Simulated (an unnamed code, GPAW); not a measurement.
# Ballistic transport through a Ag chain with two Mg atoms in line, from relaxation to T(E)

How well does a Ag chain with two Mg atoms in line conduct once its atoms have relaxed, and how much do cheaper levels lose?

Method: unnamed-code plane waves; relaxation of the junction with the lead ends held, in the first sound run; inputs show where later runs differ, in GPAW 26.7.0 and the unnamed code.

**1. Set-up**

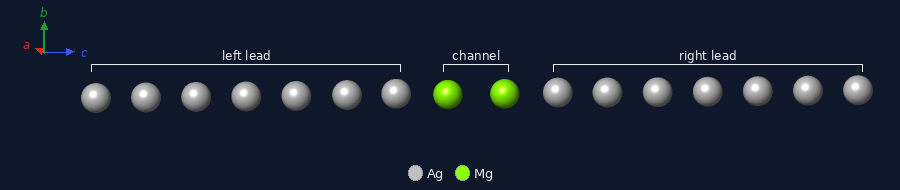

The cell as given, from the side, with the c axis across the page (silver light grey, magnesium green).

The cell holds 16 atoms: 14 Ag and 2 Mg. Its edges and angles: a = 9.000 Å, b = 9.000 Å, c = 43.128 Å, α = 90.0°, β = 90.0°, γ = 90.0°. Regions: left lead, 7 atoms (7 Ag); channel, 2 atoms (2 Mg); right lead, 7 atoms (7 Ag). Vacuum lies along a and b. The structure is stacked along c, and the current runs across the ab planes.

**2. Relaxation**

Transmission follows bond lengths closely, so the atoms between the held lead ends are relaxed first, from a slightly shaken start that lets symmetry break.

The input, input.yaml:

```yaml
crystal:
  lattice:
    - [9.0, 0.0, 0.0]
    - [0.0, 9.0, 0.0]
    - [0.0, 0.0, 43.1284]
  atoms:
    - { symbol: Ag, position: [0.5, 0.5, 0.0308381484] }
    - { symbol: Ag, position: [0.5, 0.5, 0.0925144452] }
    - { symbol: Ag, position: [0.5, 0.5, 0.1541907421] }
    - { symbol: Ag, position: [0.5, 0.5, 0.2158670389] }
    - { symbol: Ag, position: [0.5, 0.5, 0.2775433357] }
    - { symbol: Ag, position: [0.4980175877, 0.5021026116, 0.3399426045] }
    - { symbol: Ag, position: [0.5034364058, 0.506059487, 0.4006279927] }
    - { symbol: Mg, position: [0.501813924, 0.4987792611, 0.4642290125] }
    - { symbol: Mg, position: [0.4976538029, 0.5004538745, 0.5341432735] }
    - { symbol: Ag, position: [0.4993617633, 0.5037341669, 0.5995008753] }
    - { symbol: Ag, position: [0.5019078122, 0.5011504081, 0.6606584461] }
    - { symbol: Ag, position: [0.5, 0.5, 0.7224566643] }
    - { symbol: Ag, position: [0.5, 0.5, 0.7841329611] }
    - { symbol: Ag, position: [0.5, 0.5, 0.8458092579] }
    - { symbol: Ag, position: [0.5, 0.5, 0.9074855548] }
    - { symbol: Ag, position: [0.5, 0.5, 0.9691618516] }
kpoints:
  mp_grid: { grid: [1, 1, 2] }
hamiltonian:
  xc: pbe
scf:
  occupations: { method: fermi_dirac, width: 0.1 }
relax:
  f_tol: 0.03
  max_steps: 80
  constraints: [{ sites: [0, 1, 2, 3, 4, 11, 12, 13, 14, 15] }]
```

Run with:

```bash
> dft run input.yaml --threads 4 --pin off --max-ram 8192MiB --backend cpu --events-out ev --progress --plain --runs-dir out
```

Numbers of over 12 decimals in the logs are rounded to 6 here.

Output:

```text
Engine: dft, aarch64-unknown-linux-gnu
Pseudopotentials: kind: paw
Pseudopotential: Ag, paw, valence charge 19, recommended cutoff 420 eV (normal), Ag.paw
Pseudopotential: Mg, paw, valence charge 10, recommended cutoff 420 eV (normal), Mg.paw
Functional definition: PBE
  parameter kappa = 0.804
  parameter beta = 0.066725
  exchange = pbe_x(kappa = kappa, mu = beta*pi^2/3)
  correlation = pbe_c(beta = beta)
Crystal: 16 atoms, lattice volume = 3493.400 Å³
Basis set: ecut = 420 eV, 68157 PW (Γ), exchange–correlation on 128×128×600 points (8 copies of the dense FFT grid, shifted against one another)
Bands: 172, of which v1, the nominal top of the filled ones, is band 143 counted from 1 (142 counted from 0)
Symmetry: 1 space group operations
Space group: P1 (ITA 1), of the structure as read, at distance tolerance 1.5e-4 Å
k-points: 2
Non-local potential: Ag, projectors of the file, l = 0: 3, l = 1: 2, l = 2: 2, l = 3: 1
Non-local potential: Mg, projectors of the file, l = 0: 3, l = 1: 2, l = 2: 1
PAW form: soft (Blöchl's): semilocal exchange-correlation on the pseudo side does not see the compensation charge
PAW one-centre angular grid: Ag, 590 points (default); XC on 64 Gauss nodes
PAW one-centre angular grid: Mg, 110 points (default); XC on 64 Gauss nodes
Initial density: superposition of atomic densities (neutral atoms: chi_scale 0, normalization atom), corrected by the library's trained network
Initial wavefunctions: pseudopotential atomic-orbital guess
Functional: x = pbe(κ = 0.804, μ = 0.219515), c = pbe(β = 0.066725)
SCF iter   1: F=—  HF=-110094.905947 eV  |F-HF|=—  |Δ(HF+E_count)|=         —  Δρ=1.31e-3  dr2=1.54e0  ethr=1.77e-3  ⟨swp⟩=11.5  Hψ=1642  notcnv=0  defer=7
preconditioner: auto → LDOS  [metal: Δε(μ)=0.348 eV  Ē_g=5.888 eV  σ=0.100 eV  W_gap=0.47  n_scr=364 (ndim 8)  ℏωp=7.9 eV  f_vac=0.782  D(μ)=6.28/eV (n_scr^D=6)  β→1.0]
SCF iter   2: F=—  HF=-110094.859114 eV  |F-HF|=—  |Δ(HF+E_count)|=   4.68e-2  Δρ=1.34e-3  dr2=7.07e-2  ethr=5.38e-4  ⟨swp⟩=3.5  Hψ=443  notcnv=0  defer=21
SCF iter   3: F=—  HF=-110094.855801 eV  |F-HF|=—  |Δ(HF+E_count)|=   3.31e-3  Δρ=1.22e-3  dr2=4.51e-2  ethr=2.47e-5  ⟨swp⟩=2.0  Hψ=638  notcnv=0  defer=21
SCF iter   4: F=—  HF=-110094.842712 eV  |F-HF|=—  |Δ(HF+E_count)|=   1.31e-2  Δρ=1.35e-4  dr2=5.68e-4  ethr=1.58e-5  ⟨swp⟩=2.5  Hψ=575  notcnv=0  defer=21
SCF iter   5: F=—  HF=-110094.843054 eV  |F-HF|=—  |Δ(HF+E_count)|=   3.42e-4  Δρ=6.09e-5  dr2=1.44e-4  ethr=1.99e-7  ⟨swp⟩=2.0  Hψ=649  notcnv=0  defer=21
SCF iter   6: F=-110094.843038 eV  HF=-110094.843040 eV  |F-HF|=2.38e-6  |Δ(HF+E_count)|=   1.43e-5  Δρ=1.77e-5  dr2=1.01e-5  ethr=7.87e-9  ⟨swp⟩=3.0  Hψ=1407  notcnv=0
SCF 1 converged in 6 iterations: F = -110094.843038 eV  dr2 = 1.01e-5
  greatest PAW one-centre occupation: 1.000 electrons in one spin orbital (limit 2), on the Ag atom at site 6 (counted from 0), in its partial waves of l = 0
relax step   1: F+E_penalty+E_count = -110094.84303777 eV  Δ(F+E_penalty+E_count) = +0.000e0 eV  max|allowed force component| = 6.660e-1 eV/Å  Δτ_max = 0.0000 Å  (6 SCF iters, dr2 threshold 2.25e-5 eV, accepted)
Initial density: handed on by an earlier stage of this run
Initial wavefunctions: those handed on with the density
iter 1 solved again at ethr=4.37e-6 eV; its pass at ethr=3.10e-3 eV (dr2=1.25e-2 eV) is discarded
SCF iter   1: F=—  HF=-110094.926085 eV  |F-HF|=—  |Δ(HF+E_count)|=         —  Δρ=4.49e-4  dr2=1.62e-2  ethr=4.37e-6  ⟨swp⟩=2.5  Hψ=1120  notcnv=0  defer=21
preconditioner: auto → LDOS  [metal: Δε(μ)=0.048 eV  Ē_g=5.714 eV  σ=0.100 eV  W_gap=0.12  n_scr=364 (ndim 8)  ℏωp=7.9 eV  f_vac=0.782  D(μ)=6.34/eV (n_scr^D=6)  β→1.0]
SCF iter   2: F=—  HF=-110094.927975 eV  |F-HF|=—  |Δ(HF+E_count)|=   1.89e-3  Δρ=5.96e-4  dr2=2.10e-2  ethr=4.37e-6  ⟨swp⟩=3.0  Hψ=717  notcnv=0  defer=21
SCF iter   3: F=—  HF=-110094.923835 eV  |F-HF|=—  |Δ(HF+E_count)|=   4.14e-3  Δρ=2.05e-4  dr2=1.78e-3  ethr=4.37e-6  ⟨swp⟩=2.0  Hψ=637  notcnv=0  defer=21
SCF iter   4: F=—  HF=-110094.923456 eV  |F-HF|=—  |Δ(HF+E_count)|=   3.78e-4  Δρ=4.40e-5  dr2=1.47e-4  ethr=6.22e-7  ⟨swp⟩=2.0  Hψ=673  notcnv=0  defer=21
SCF iter   5: F=-110094.923423 eV  HF=-110094.923423 eV  |F-HF|=6.64e-7  |Δ(HF+E_count)|=   3.34e-5  Δρ=7.86e-6  dr2=2.65e-6  ethr=9.69e-9  ⟨swp⟩=3.0  Hψ=1299  notcnv=0
SCF 2 converged in 5 iterations: F = -110094.923423 eV  dr2 = 2.65e-6
relax step   2: F+E_penalty+E_count = -110094.92342348 eV  Δ(F+E_penalty+E_count) = -8.039e-2 eV  max|allowed force component| = 3.312e-1 eV/Å  Δτ_max = 0.0620 Å  (5 SCF iters, dr2 threshold 2.77e-5 eV, accepted)
SCF iter   1: F=—  HF=-110094.945488 eV  |F-HF|=—  |Δ(HF+E_count)|=         —  Δρ=4.01e-4  dr2=1.17e-2  ethr=4.99e-5  ⟨swp⟩=4.5  Hψ=742  notcnv=0  defer=23
preconditioner: auto → LDOS  [metal: Δε(μ)=0.051 eV  Ē_g=5.724 eV  σ=0.100 eV  W_gap=0.13  n_scr=364 (ndim 8)  ℏωp=7.9 eV  f_vac=0.782  D(μ)=6.34/eV (n_scr^D=6)  β→1.0]
SCF iter   2: F=—  HF=-110094.946851 eV  |F-HF|=—  |Δ(HF+E_count)|=   1.36e-3  Δρ=5.37e-4  dr2=1.65e-2  ethr=4.09e-6  ⟨swp⟩=2.0  Hψ=711  notcnv=0  defer=25
SCF iter   3: F=—  HF=-110094.944002 eV  |F-HF|=—  |Δ(HF+E_count)|=   2.85e-3  Δρ=2.02e-4  dr2=2.22e-3  ethr=4.09e-6  ⟨swp⟩=2.0  Hψ=633  notcnv=0  defer=25
SCF iter   4: F=—  HF=-110094.943976 eV  |F-HF|=—  |Δ(HF+E_count)|=   2.55e-5  Δρ=3.41e-5  dr2=2.61e-4  ethr=7.77e-7  ⟨swp⟩=2.0  Hψ=591  notcnv=0  defer=25
SCF iter   5: F=—  HF=-110094.943986 eV  |F-HF|=—  |Δ(HF+E_count)|=   9.63e-6  Δρ=4.50e-5  dr2=1.16e-4  ethr=9.11e-8  ⟨swp⟩=2.0  Hψ=574  notcnv=0  defer=25
SCF iter   6: F=-110094.943957 eV  HF=-110094.943958 eV  |F-HF|=1.24e-6  |Δ(HF+E_count)|=   2.75e-5  Δρ=3.90e-6  dr2=1.61e-6  ethr=2.40e-9  ⟨swp⟩=3.0  Hψ=1499  notcnv=0
SCF 3 converged in 6 iterations: F = -110094.943957 eV  dr2 = 1.61e-6
relax step   3: F+E_penalty+E_count = -110094.94395695 eV  Δ(F+E_penalty+E_count) = -2.053e-2 eV  max|allowed force component| = 2.593e-2 eV/Å  Δτ_max = 0.0568 Å  (6 SCF iters, dr2 threshold 6.86e-6 eV, accepted)
[... from here on, the SCF cycles and remarks between the steps are left out ...]
relax step   4: F+E_penalty+E_count = -110094.94395806 eV  Δ(F+E_penalty+E_count) = -1.114e-6 eV  max|allowed force component| = 2.585e-2 eV/Å  Δτ_max = 0.0000 Å  (3 SCF iters, accepted)
relax step   5: F+E_penalty+E_count = -110094.94429041 eV  Δ(F+E_penalty+E_count) = -3.324e-4 eV  max|allowed force component| = 4.353e-3 eV/Å  Δτ_max = 0.0114 Å  (6 SCF iters, accepted)
relax step   6: F+E_penalty+E_count = -110094.94436467 eV  Δ(F+E_penalty+E_count) = -7.426e-5 eV  max|allowed force component| = 4.891e-3 eV/Å  Δτ_max = 0.0099 Å  (5 SCF iters, accepted)
relax step   7: F+E_penalty+E_count = -110094.94445077 eV  Δ(F+E_penalty+E_count) = -8.610e-5 eV  max|allowed force component| = 5.514e-3 eV/Å  Δτ_max = 0.0112 Å  (5 SCF iters, accepted)
relax step   8: F+E_penalty+E_count = -110094.94455635 eV  Δ(F+E_penalty+E_count) = -1.056e-4 eV  max|allowed force component| = 6.212e-3 eV/Å  Δτ_max = 0.0123 Å  (5 SCF iters, accepted)
relax step   9: F+E_penalty+E_count = -110094.94615309 eV  Δ(F+E_penalty+E_count) = -1.597e-3 eV  max|allowed force component| = 1.013e-2 eV/Å  Δτ_max = 0.1216 Å  (7 SCF iters, accepted)
relax step  10: F+E_penalty+E_count = -110094.94663087 eV  Δ(F+E_penalty+E_count) = -4.778e-4 eV  max|allowed force component| = 1.192e-2 eV/Å  Δτ_max = 0.0241 Å  (6 SCF iters, accepted)
SCF iter   1: F=—  HF=-110094.955529 eV  |F-HF|=—  |Δ(HF+E_count)|=         —  Δρ=7.38e-4  dr2=2.55e-2  ethr=7.93e-5  ⟨swp⟩=5.0  Hψ=818  notcnv=0  defer=25
preconditioner: auto → LDOS  [metal: Δε(μ)=0.042 eV  Ē_g=5.729 eV  σ=0.100 eV  W_gap=0.10  n_scr=364 (ndim 8)  ℏωp=7.9 eV  f_vac=0.782  D(μ)=6.34/eV (n_scr^D=6)  β→1.0]
SCF iter   2: F=—  HF=-110094.955704 eV  |F-HF|=—  |Δ(HF+E_count)|=   1.75e-4  Δρ=6.34e-4  dr2=1.99e-2  ethr=8.90e-6  ⟨swp⟩=3.0  Hψ=740  notcnv=0  defer=25
SCF iter   3: F=—  HF=-110094.949735 eV  |F-HF|=—  |Δ(HF+E_count)|=   5.97e-3  Δρ=1.05e-4  dr2=5.16e-4  ethr=6.97e-6  ⟨swp⟩=2.0  Hψ=576  notcnv=0  defer=25
SCF iter   4: F=—  HF=-110094.949793 eV  |F-HF|=—  |Δ(HF+E_count)|=   5.88e-5  Δρ=7.99e-5  dr2=2.35e-4  ethr=1.80e-7  ⟨swp⟩=2.0  Hψ=606  notcnv=0  defer=25
SCF iter   5: F=—  HF=-110094.949779 eV  |F-HF|=—  |Δ(HF+E_count)|=   1.48e-5  Δρ=1.70e-5  dr2=1.20e-5  ethr=8.23e-8  ⟨swp⟩=2.0  Hψ=593  notcnv=0  defer=25
SCF iter   6: F=—  HF=-110094.950068 eV  |F-HF|=—  |Δ(HF+E_count)|=   2.89e-4  Δρ=8.23e-6  dr2=2.45e-6  ethr=4.18e-9  ⟨swp⟩=2.5  Hψ=577  notcnv=0  defer=25
SCF iter   7: F=—  HF=-110094.950067 eV  |F-HF|=—  |Δ(HF+E_count)|=   8.36e-8  Δρ=1.92e-6  dr2=3.54e-7  ethr=8.56e-10  ⟨swp⟩=2.0  Hψ=606  notcnv=0  defer=25
SCF iter   8: F=-110094.950068 eV  HF=-110094.950068 eV  |F-HF|=3.05e-8  |Δ(HF+E_count)|=   9.65e-8  Δρ=9.65e-7  dr2=6.64e-8  ethr=3.50e-11  ⟨swp⟩=4.0  Hψ=1086  notcnv=0
SCF 11 converged in 8 iterations: F = -110094.950068 eV  dr2 = 6.64e-8
relax step  11: F+E_penalty+E_count = -110094.95006750 eV  Δ(F+E_penalty+E_count) = -3.437e-3 eV  max|allowed force component| = 9.164e-3 eV/Å  Δτ_max = 0.1954 Å  (8 SCF iters, accepted)
SCF converged after 8 iterations
Free energy (F): -110094.950068 eV
Harris-Foulkes:  -110094.950068 eV  (|F-HF|=3.05e-8)
Internal energy: -110094.747784 eV  (E = F + TS)
E sigma→0 (E₀):  -110094.848926 eV
Entropy (-TS):   -0.202283 eV (-12.643 meV/atom)
Fermi energy:    -3.068971 eV
--- Per-component energies (eV) ---
  E_band       = -9204.795922
  E_kinetic    = 7543.944065
  E_local      = -103741.581733  (includes V_loc(G=0)·N_el)
  E_nonlocal   = 1336.937670
  E_hartree    = 47426.241733
  E_xc         = -2613.315237
  E_vxc        = -3315.484074  (∫ρ·V_xc dr)
  E_paw        = -55248.154936  (= ΣΔE_a)
  E_vpaw       = -5881.107336  (= ΣTr[D̂ρ^β])
  E_aug_tail   = 0.004401  (compensation charges beyond the density's cutoff)
  E_ewald      = -4798.823747
  E_smearing   = -0.202283  (= −TS)
  E_closure    = 0.000000  (closes the sum)
  Σ components = -110094.950068   (vs F -110094.950068, Δ=0.00e0)
--- Forces (eV/Å), atoms counted from 1 ---
  atom   1  Ag    -0.00007769    -0.00003703     0.00618045
  atom   2  Ag     0.00056767     0.00018339    -0.00729220
  atom   3  Ag     0.00251485     0.00082589     0.01075029
  atom   4  Ag    -0.02066450    -0.00662572    -0.00990992
  atom   5  Ag     0.02527820     0.00774230     0.18194814
  atom   6  Ag    -0.00455198    -0.00147290     0.00916438
  atom   7  Ag    -0.00029406    -0.00022895    -0.00349075
  atom   8  Mg    -0.00004755     0.00024325     0.00386226
  atom   9  Mg     0.00013577    -0.00159968    -0.00698918
  atom  10  Ag    -0.00247973     0.00116403     0.00528371
  atom  11  Ag     0.00537815    -0.00274084    -0.00578131
  atom  12  Ag    -0.01622272     0.00799344    -0.18481623
  atom  13  Ag     0.01216359    -0.00626464     0.01070946
  atom  14  Ag    -0.00136139     0.00072089    -0.01073845
  atom  15  Ag    -0.00033480     0.00017559     0.00732414
  atom  16  Ag     0.00002632    -0.00003337    -0.00618110
  max |Σ_I F_I| component: 4.56e-5 eV/Å
--- Relaxed structure (11 steps of the walk, 11 accepted, 0 SCFs on fresh bases) ---
  F+E_penalty+E_count = -110094.95006750 eV   max|allowed force component| = 9.164e-3 eV/Å
  atoms:
    - { symbol: Ag, position: [0.5, 0.5, 0.0308381484] }
    - { symbol: Ag, position: [0.5, 0.5, 0.092514] }
    - { symbol: Ag, position: [0.5, 0.5, 0.1541907421] }
    - { symbol: Ag, position: [0.5, 0.5, 0.215867] }
    - { symbol: Ag, position: [0.5, 0.5, 0.2775433357] }
    - { symbol: Ag, position: [0.456148, 0.485802, 0.339338] }
    - { symbol: Ag, position: [0.509184, 0.501676, 0.401562] }
    - { symbol: Mg, position: [0.500498, 0.498790, 0.462730] }
    - { symbol: Mg, position: [0.498438, 0.499202, 0.535996] }
    - { symbol: Ag, position: [0.493676, 0.501994, 0.597159] }
    - { symbol: Ag, position: [0.525127, 0.486922, 0.660105] }
    - { symbol: Ag, position: [0.5, 0.5, 0.722457] }
    - { symbol: Ag, position: [0.5, 0.5, 0.784133] }
    - { symbol: Ag, position: [0.5, 0.5, 0.8458092579] }
    - { symbol: Ag, position: [0.5, 0.5, 0.9074855548] }
    - { symbol: Ag, position: [0.5, 0.5, 0.969162] }
```

Elapsed: 2.9 min, on 4 threads of Arm Neoverse V1, shared host; peak memory 4.9 GiB; 11 min of CPU time.

The steps of the relaxation:

| step | energy less that of the first step (eV) | largest force component (eV/Å) |
| --- | --- | --- |
| 1 | 0.0000 | 0.6660 |
| 2 | -0.0804 | 0.3312 |
| 3 | -0.1009 | 0.0259 |
| 4 | -0.1009 | 0.0258 |
| 5 | -0.1013 | 0.0044 |
| 6 | -0.1013 | 0.0049 |
| 7 | -0.1014 | 0.0055 |
| 8 | -0.1015 | 0.0062 |
| 9 | -0.1031 | 0.0101 |
| 10 | -0.1036 | 0.0119 |
| 11 | -0.1070 | 0.0092 |

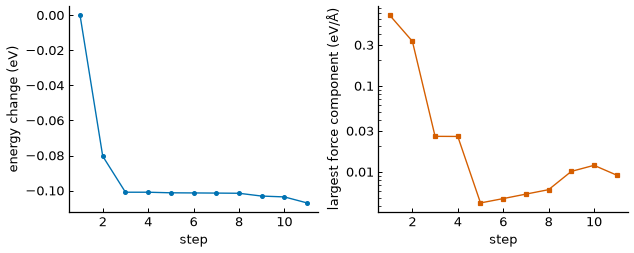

Energy and largest force along the relaxation.

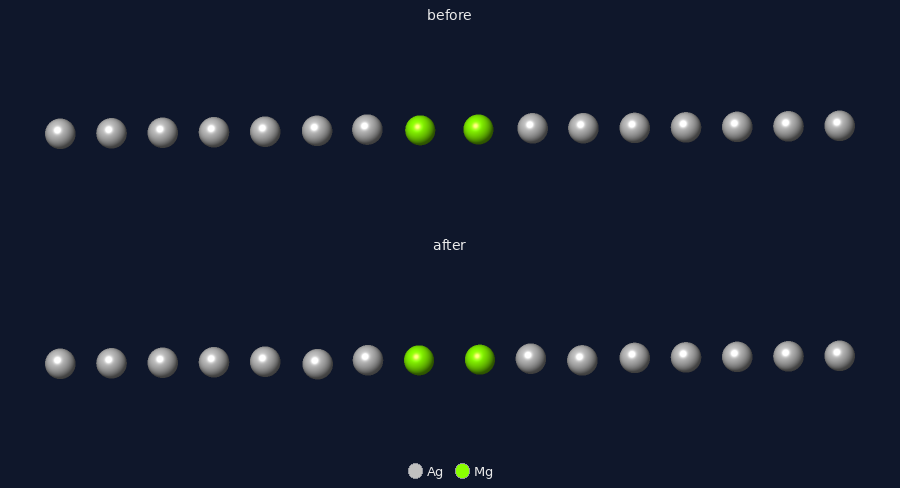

Before and after, at one scale.

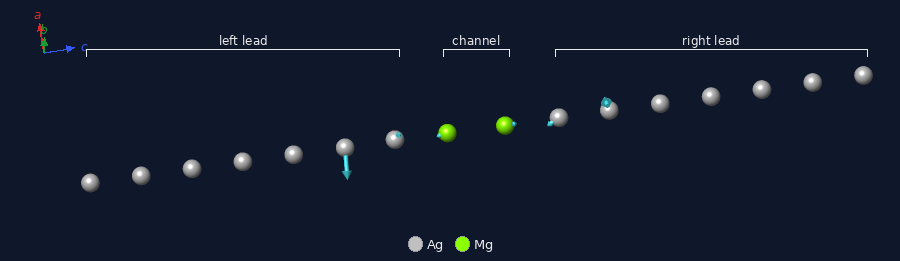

Displacements in the relaxation, exaggerated; the longest in the cell stands for 0.41 Å.

The atoms that moved most (Å):

```csv
atom,dx,dy,dz,length
Ag6,-0.377,-0.147,-0.026,0.405
Ag11,0.209,-0.128,-0.024,0.246
Ag10,-0.051,-0.016,-0.101,0.114
Mg9,0.007,-0.011,0.080,0.081
Ag7,0.052,-0.039,0.040,0.077
Mg8,-0.012,0.000,-0.065,0.066
```

Numbers from this step:

| Item | Value |
| --- | --- |
| free energy | -110094.9501 eV |
| smearing term TS | 0.2023 eV |
| symmetry operations | 1 |

The relaxation lowered the energy of the cell by 0.107 eV.

(Part 1 of 3 ends here.)

[Logs are printed without paths, hosts, clocks, repeated set-up lines and the standing remarks that a program may print on its own settings, such as how far it seeks lower states.]

[Hosts, paths, dates, database ids (printed as entryN), source tags and the programs' standing remarks are cut or masked in the printed files.]
